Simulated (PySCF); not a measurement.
# Run report: C5H8Si, geometry relaxation

System: C5H8Si, SMILES [SiH3]C1C=CC=C1.
Method: B3LYP-D3(BJ)/def2-SVP geometry optimisation from the GFN2-xTB point and Hessian, gas phase (PySCF 2.14.0).

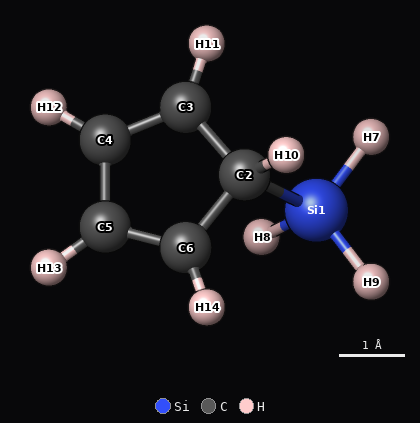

*The structure as given in the input (ball-and-stick view, seen at an oblique angle; atoms are numbered from 1 in the order of the input).*

Bond lengths as drawn: C–C 1.35 to 1.48 Å, C–H 1.07 to 1.09 Å, C–Si 1.92 Å and H–Si 1.46 Å.

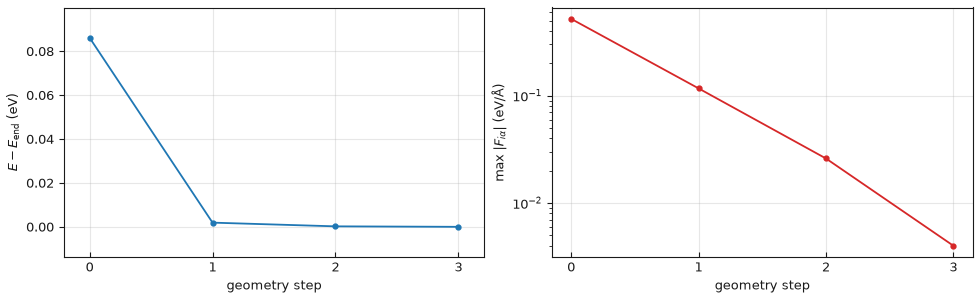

*Progress of the relaxation, step by step (steps are counted from 0).*

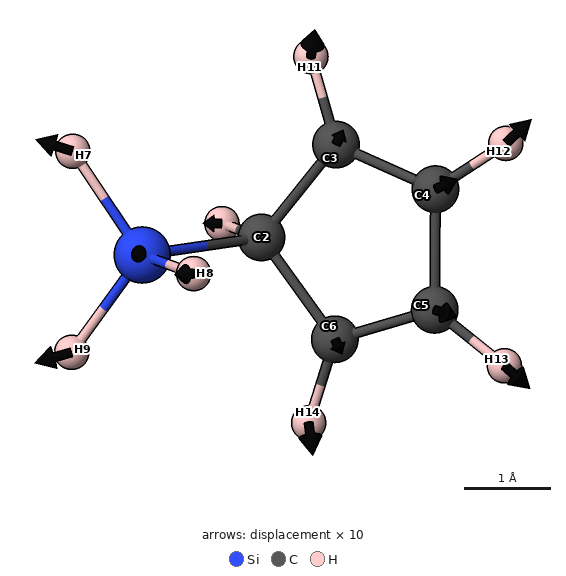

*The starting structure with the displacements as black arrows, magnified 10 times (ball-and-stick view, seen at a tilt). The two geometries are laid on each other by the best rigid fit.*

After 3 geometry steps the energy has fallen by 0.086 eV. The largest force component goes from 0.52 to 0.004 eV/Å. The largest moves after the best rigid fit, 0.047 Å, are those of H7 and H9. Largest moves by element: H 0.047 Å, C 0.031 Å, Si 0.021 Å. Distances before and after: Si1–H7 1.465 → 1.493 Å, C4–C5 1.435 → 1.456 Å, C2–C3 1.476 → 1.494 Å, C2–H10 1.088 → 1.104 Å. (Atoms are counted from 1 in the order of the input.)

The input that produced these results follows, with the program's output.

### Input
```
{"job": {"xc": "B3LYP", "basis": "def2-SVP", "kind": "refine"}, "charge": 0, "multiplicity": 1}
Si     1.853647    -0.342308    -0.215611
C      0.296118     0.368413     0.662339
C     -0.407840     1.211226    -0.324428
C     -1.536057     0.586567    -0.715406
C     -1.675750    -0.635179     0.024091
C     -0.633273    -0.760011     0.868852
H      2.753357     0.771419    -0.524821
H      1.436796    -1.031649    -1.432763
H      2.519118    -1.263869     0.708186
H      0.621750     0.878483     1.566028
H     -0.031655     2.155538    -0.673724
H     -2.241731     0.933011    -1.450023
H     -2.499261    -1.318724    -0.086864
H     -0.455896    -1.553388     1.571978
```

The first line tells a small driver script what to run in PySCF; the rest is the geometry in Å.

Run as:
```bash
OMP_NUM_THREADS=1 python <driver script> task.json out
```

### Log
```
step      E/eV     max force
  0    -13186.91559   0.7241
  1    -13186.99985   0.1648
  2    -13187.00154   0.0306
  3    -13187.00176   0.0054
```

### Trajectory as extended XYZ (Å, eV, eV/Å), 4 frames, from step=0 to step=3
```
14
Properties=species:S:1:pos:R:3:forces:R:3 step=0 energy=-13186.91559
Si    1.8536   -0.3423   -0.2156   -0.5170   0.3050   0.4050
C     0.2961    0.3684    0.6623    0.1250  -0.1710  -0.2570
C    -0.4078    1.2112   -0.3244    0.3750   0.4050  -0.0220
C    -1.5361    0.5866   -0.7154   -0.3230   0.0940  -0.2310
C    -1.6758   -0.6352    0.0241   -0.3550  -0.1940  -0.0570
C    -0.6333   -0.7600    0.8689    0.2990  -0.2610   0.3850
H     2.7534    0.7714   -0.5248    0.3920   0.3420  -0.1460
H     1.4368   -1.0316   -1.4328   -0.1270  -0.2480  -0.4340
H     2.5191   -1.2639    0.7082    0.3130  -0.3470   0.2700
H     0.6217    0.8785    1.5660    0.2860   0.2260   0.4290
H    -0.0317    2.1555   -0.6737    0.1770   0.5200  -0.2500
H    -2.2417    0.9330   -1.4500   -0.3170   0.2270  -0.4190
H    -2.4993   -1.3187   -0.0869   -0.3900  -0.4170  -0.0290
H    -0.4559   -1.5534    1.5720    0.0620  -0.4830   0.3560
14
Properties=species:S:1:pos:R:3:forces:R:3 step=1 energy=-13186.99985
Si    1.8706   -0.3288   -0.1906    0.0430  -0.0570  -0.0840
C     0.2915    0.3614    0.6501    0.1000   0.0590   0.1170
C    -0.4181    1.2239   -0.3407    0.0030   0.0320  -0.0250
C    -1.5717    0.6043   -0.7117   -0.0130   0.0530  -0.0640
C    -1.7135   -0.6340    0.0384   -0.0280  -0.0770   0.0150
C    -0.6475   -0.7780    0.8722   -0.0040  -0.0370   0.0160
H     2.8189    0.7783   -0.5181   -0.0510   0.0240   0.0190
H     1.4801   -1.0384   -1.4389    0.0010   0.0050   0.0070
H     2.5824   -1.2736    0.7222   -0.0520   0.0150   0.0250
H     0.6326    0.8778    1.5671   -0.0160  -0.0240  -0.0430
H    -0.0324    2.1722   -0.7183   -0.0070  -0.0210   0.0090
H    -2.2827    0.9666   -1.4569    0.0110  -0.0060   0.0180
H    -2.5462   -1.3329   -0.0637    0.0140   0.0170   0.0040
H    -0.4646   -1.5993    1.5668   -0.0020   0.0180  -0.0150
14
Properties=species:S:1:pos:R:3:forces:R:3 step=2 energy=-13187.00154
Si    1.8586   -0.3337   -0.2007    0.0020   0.0160   0.0260
C     0.2947    0.3673    0.6606   -0.0070   0.0000  -0.0020
C    -0.4131    1.2275   -0.3345   -0.0110   0.0000   0.0010
C    -1.5603    0.6013   -0.7161   -0.0100   0.0020  -0.0040
C    -1.7023   -0.6384    0.0348   -0.0100  -0.0030  -0.0010
C    -0.6425   -0.7752    0.8786   -0.0110   0.0030  -0.0010
H     2.7921    0.7866   -0.5232    0.0080  -0.0180  -0.0010
H     1.4616   -1.0418   -1.4470   -0.0030   0.0060   0.0090
H     2.5548   -1.2765    0.7249    0.0110   0.0060  -0.0160
H     0.6448    0.8804    1.5739    0.0080  -0.0100  -0.0140
H    -0.0296    2.1774   -0.7092    0.0010  -0.0110   0.0040
H    -2.2669    0.9598   -1.4668    0.0080  -0.0060   0.0070
H    -2.5306   -1.3410   -0.0730    0.0100   0.0070  -0.0020
H    -0.4619   -1.5944    1.5757    0.0030   0.0080  -0.0080
14
Properties=species:S:1:pos:R:3:forces:R:3 step=3 energy=-13187.00176
Si    1.8611   -0.3324   -0.1982   -0.0040   0.0020   0.0030
C     0.2940    0.3664    0.6589   -0.0010  -0.0010  -0.0010
C    -0.4146    1.2268   -0.3355    0.0020   0.0010   0.0000
C    -1.5629    0.6019   -0.7156    0.0000  -0.0020   0.0020
C    -1.7049   -0.6378    0.0353    0.0010   0.0030  -0.0010
C    -0.6440   -0.7754    0.8773    0.0020  -0.0010   0.0010
H     2.7981    0.7841   -0.5214    0.0000   0.0000  -0.0010
H     1.4621   -1.0398   -1.4438    0.0020  -0.0010  -0.0010
H     2.5611   -1.2750    0.7240    0.0000  -0.0010  -0.0010
H     0.6442    0.8792    1.5717    0.0010   0.0010   0.0010
H    -0.0298    2.1755   -0.7110    0.0000   0.0000   0.0000
H    -2.2699    0.9605   -1.4652   -0.0010   0.0010  -0.0020
H    -2.5335   -1.3395   -0.0719   -0.0010  -0.0020   0.0000
H    -0.4619   -1.5950    1.5732    0.0000  -0.0010   0.0000
```

### Summary

- outcome: converged
- total energy: −484.613380 hartree
- hardware: 1 CPU thread, shared host
- wall time: 51 s
- peak memory: 0.57 GiB

Hardware: one thread of Intel Xeon Platinum 8259CL. The machine was shared with other jobs.
